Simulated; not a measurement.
# Li started in the widest void in zincblende InP, 65 atoms, charge +1

How high is the barrier for this jump? The start is relaxed, a band joins it to the far end, and PBEsol and HSE06 are the levels used.

Method: density functional theory, PAW datasets, plane waves.

**1. Starting point**

65 atoms (32 In, 32 P, 1 Li); a = 11.756 Å, b = 11.756 Å, c = 11.756 Å, α = 90.00°, β = 90.00°, γ = 90.00°. All atoms were shaken off their sites by about 0.02 Å along each axis. Defect site 1: (0.375, 0.375, 0.375).

Plan of the steps: (2) PBEsol relaxation at the single k point (¼, ¼, ¼), on 1 × NVIDIA GB200 with 8 threads of Arm Neoverse-V2; (3) HSE06 single point at the single k point (¼, ¼, ¼), on 1 × NVIDIA GB200 with 8 threads of Arm Neoverse-V2; (4) PBEsol band at the single k point (¼, ¼, ¼), on 1 × NVIDIA GB200 with 8 threads of Arm Neoverse-V2; (5) HSE06 single point at the single k point (¼, ¼, ¼), on 1 × NVIDIA GB200 with 8 threads of Arm Neoverse-V2.

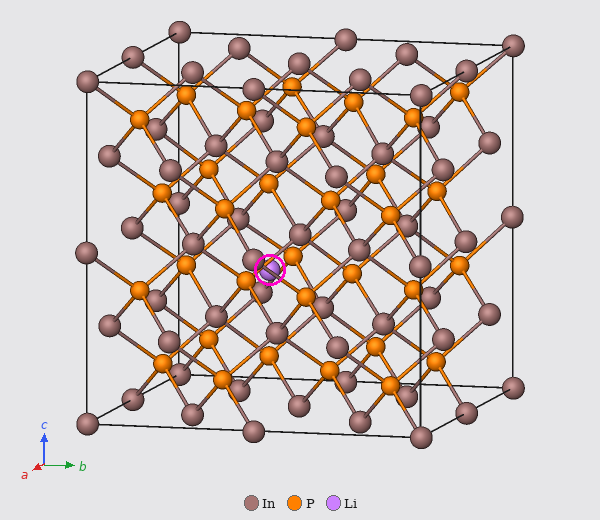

Start, viewed slightly off an axis; indium brown, phosphorus orange, lithium purple. Rings mark the defect. Atoms on faces are repeated.

**2. PBEsol relaxation in the fixed cell**

Input file in.yaml:

```yaml
crystal:
  lattice:
    - [11.756020, 0.000000, 0.000000]
    - [0.000000, 11.756020, 0.000000]
    - [0.000000, 0.000000, 11.756020]
  atoms:
    - { symbol: In, position: [0.999535, 0.002372, 0.999723] }
    - { symbol: In, position: [0.000047, 0.999251, 0.499364] }
    - { symbol: In, position: [0.000510, 0.500444, 0.997373] }
    - { symbol: In, position: [0.999035, 0.499497, 0.498735] }
    - { symbol: In, position: [0.500371, 0.000434, 0.998701] }
    - { symbol: In, position: [0.499040, 0.997832, 0.499756] }
    - { symbol: In, position: [0.501516, 0.498771, 0.999857] }
    - { symbol: In, position: [0.497481, 0.500788, 0.500197] }
    - { symbol: In, position: [0.249738, 0.249512, 0.998497] }
    - { symbol: In, position: [0.252907, 0.247708, 0.500167] }
    - { symbol: In, position: [0.249171, 0.751774, 0.000776] }
    - { symbol: In, position: [0.251913, 0.752555, 0.500022] }
    - { symbol: In, position: [0.753099, 0.248735, 0.000776] }
    - { symbol: In, position: [0.751208, 0.250636, 0.499543] }
    - { symbol: In, position: [0.750405, 0.750429, 0.999309] }
    - { symbol: In, position: [0.753127, 0.748533, 0.502271] }
    - { symbol: In, position: [0.250147, 0.999884, 0.251312] }
    - { symbol: In, position: [0.252415, 0.000925, 0.752457] }
    - { symbol: In, position: [0.250983, 0.499975, 0.251141] }
    - { symbol: In, position: [0.248186, 0.501412, 0.750963] }
    - { symbol: In, position: [0.750422, 0.999857, 0.250474] }
    - { symbol: In, position: [0.750131, 0.998637, 0.746081] }
    - { symbol: In, position: [0.751956, 0.501720, 0.249351] }
    - { symbol: In, position: [0.746401, 0.499674, 0.749633] }
    - { symbol: In, position: [0.999550, 0.246994, 0.249287] }
    - { symbol: In, position: [0.000767, 0.251070, 0.750543] }
    - { symbol: In, position: [0.998952, 0.751144, 0.252965] }
    - { symbol: In, position: [0.999780, 0.748066, 0.751737] }
    - { symbol: In, position: [0.501377, 0.250774, 0.251692] }
    - { symbol: In, position: [0.500020, 0.249463, 0.750096] }
    - { symbol: In, position: [0.495346, 0.749853, 0.248815] }
    - { symbol: In, position: [0.503439, 0.749706, 0.747306] }
    - { symbol: P, position: [0.126101, 0.124268, 0.125650] }
    - { symbol: P, position: [0.125540, 0.124668, 0.622520] }
    - { symbol: P, position: [0.124467, 0.624371, 0.123724] }
    - { symbol: P, position: [0.123776, 0.624229, 0.627402] }
    - { symbol: P, position: [0.625452, 0.124494, 0.127032] }
    - { symbol: P, position: [0.624736, 0.122452, 0.625261] }
    - { symbol: P, position: [0.624790, 0.624481, 0.126775] }
    - { symbol: P, position: [0.624383, 0.627247, 0.623819] }
    - { symbol: P, position: [0.378315, 0.374751, 0.123771] }
    - { symbol: P, position: [0.375953, 0.373408, 0.626668] }
    - { symbol: P, position: [0.374940, 0.874242, 0.126064] }
    - { symbol: P, position: [0.374320, 0.876807, 0.624171] }
    - { symbol: P, position: [0.872760, 0.372183, 0.125870] }
    - { symbol: P, position: [0.874904, 0.378703, 0.625938] }
    - { symbol: P, position: [0.871936, 0.874819, 0.127688] }
    - { symbol: P, position: [0.874476, 0.875968, 0.625946] }
    - { symbol: P, position: [0.370095, 0.124500, 0.377879] }
    - { symbol: P, position: [0.373957, 0.125597, 0.874971] }
    - { symbol: P, position: [0.372331, 0.622303, 0.373236] }
    - { symbol: P, position: [0.371745, 0.626519, 0.874059] }
    - { symbol: P, position: [0.873945, 0.123996, 0.376629] }
    - { symbol: P, position: [0.875235, 0.124137, 0.876140] }
    - { symbol: P, position: [0.875766, 0.622900, 0.377673] }
    - { symbol: P, position: [0.873408, 0.623130, 0.873544] }
    - { symbol: P, position: [0.125070, 0.376687, 0.377932] }
    - { symbol: P, position: [0.126446, 0.373977, 0.872918] }
    - { symbol: P, position: [0.121243, 0.874812, 0.370578] }
    - { symbol: P, position: [0.124667, 0.875747, 0.877854] }
    - { symbol: P, position: [0.627635, 0.374834, 0.379061] }
    - { symbol: P, position: [0.624644, 0.375092, 0.876318] }
    - { symbol: P, position: [0.622661, 0.875191, 0.372173] }
    - { symbol: P, position: [0.623403, 0.875474, 0.875247] }
    - { symbol: Li, position: [0.376027, 0.376071, 0.374133] }
  symmetry: { detect: false }
kpoints:
  mp_grid: { grid: [1, 1, 1], shift: [0.25, 0.25, 0.25] }
hamiltonian:
  xc: pbesol
total_charge: 1
scf:
  occupations: { method: fermi_dirac, width: 0.01 }
relax:
  f_tol: 0.03
  max_steps: 80
  escape_saddle: false
  adjacent_minimum: "off"
output:
  forces: true
  eigenvalues: true
  populations: true
  charged_corrections: { epsilon: 12.5 }
```

Command:

```
$ dft run in.yaml --threads 8 --pin off --max-ram 118750MiB --runs-dir r --events-out ev --progress --plain --backend cuda --devices 0, --max-vram 170GiB
```

The log of this run was not kept. Its report gave:

```csv
item,value
plane waves,31559
k points,1
bands,354
electrons,578
SCF iterations of the last step,6
free energy (eV),-200718.4494
E at zero smearing (eV),-200718.4494
Fermi energy (eV),7.462
largest force (eV/Å),0.026 on atom 61
monopole term (eV),0.139
```

Run time: 3.7 s. Hardware: 1 × NVIDIA GB200 with 8 threads of Arm Neoverse-V2, shared host; peak host memory 2 GiB.

The walk:

```csv
accepted step,energy change (eV),largest force component (eV/Å),SCF cycles
1,0.000,1.187,7
2,-0.829,0.215,5
3,-0.882,0.049,6
4,-0.885,0.025,6
```

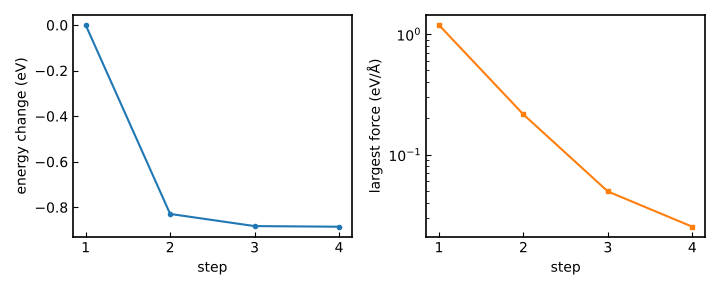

Energy and largest force component along the relaxation.

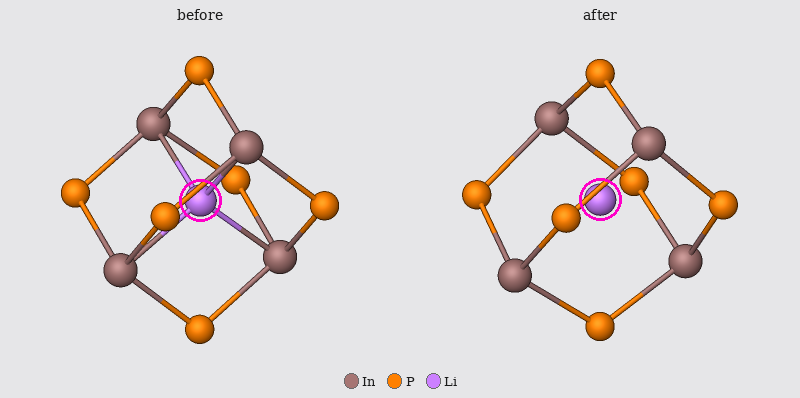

Close-up of the defect before (left) and after (right) the relaxation. The placed atom is ringed.

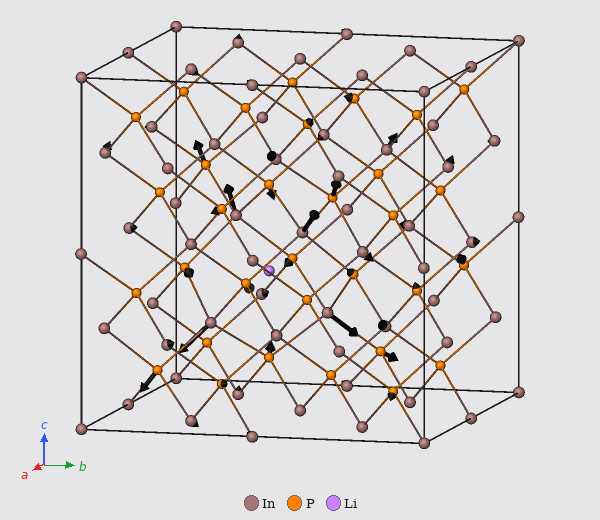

The relaxed cell; black arrows show the larger shifts of the atoms, drawn 8 times longer.

Distances from the placed atom Li65:

```csv
atom,before (Å),after (Å),own shift (Å)
In10,2.563,2.713,0.183
In19,2.525,2.715,0.182
In29,2.532,2.722,0.180
In8,2.527,2.732,0.200
P42,2.969,2.885,0.071
P61,2.959,2.889,0.096
P51,2.895,2.889,0.041
P57,2.951,2.896,0.056
```

Top filled level 6.648 eV, lowest empty level 8.270 eV: 1.62 eV apart at the single k point (¼, ¼, ¼).

[end of part 1 of 3]
